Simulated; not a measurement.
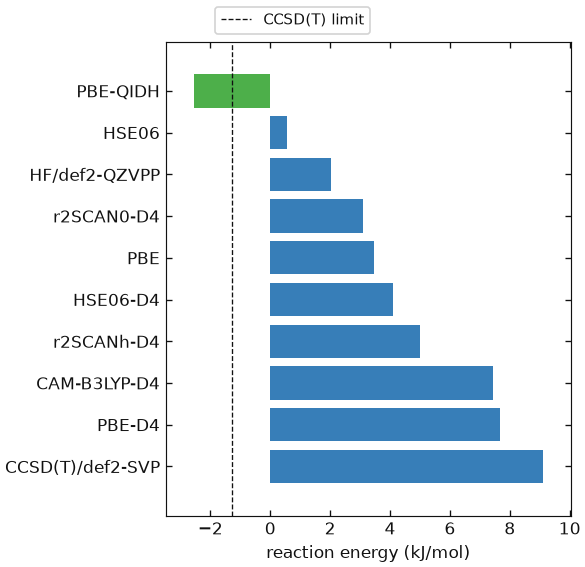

Electronic reaction energy of CH₆B₂SSi ([SiH3]SB1BC1) + HI (I) → CH₃B₂I (IB1BC1) + SiH₄S ([SiH3]S) (SMILES in brackets) at several levels (functionals in def2-TZVPP unless a basis is named), isolated molecules at PBE0-D4 triple-zeta geometries, minima by their frequencies, no zero-point or thermal terms. The line is frozen-core CCSD(T) at the basis limit (MP2 extrapolated from triple and quadruple zeta, plus CCSD(T) less MP2 in a smaller set). PBE-QIDH holds a correlation term that converges slowly with the basis, so part of the distance to the limit is basis error. No dispersion term is added to PBE-QIDH, HSE06 and PBE. The distance of CCSD(T)/def2-SVP to the limit includes basis error. Core potentials past Kr.

**What do zero-point energy and temperature add?**

Zero-point change 6.0 kJ/mol; at 298.15 K and 1 bar the CCSD(T) limit plus thermal terms gives an enthalpy of reaction of 2.6 and a free energy of −4.1 kJ/mol (harmonic PBE0-D4 modes, ideal gas).

**What range do the values span, the line included?**

From −2.6 kJ/mol (PBE-QIDH) to 9.1 kJ/mol (CCSD(T)/def2-SVP).

Caveats: outer-core shells are correlated without core-valence functions, which makes the correlated values less sure; spin-orbit coupling is left out, and with I it can shift these values; one conformer of each flexible molecule.
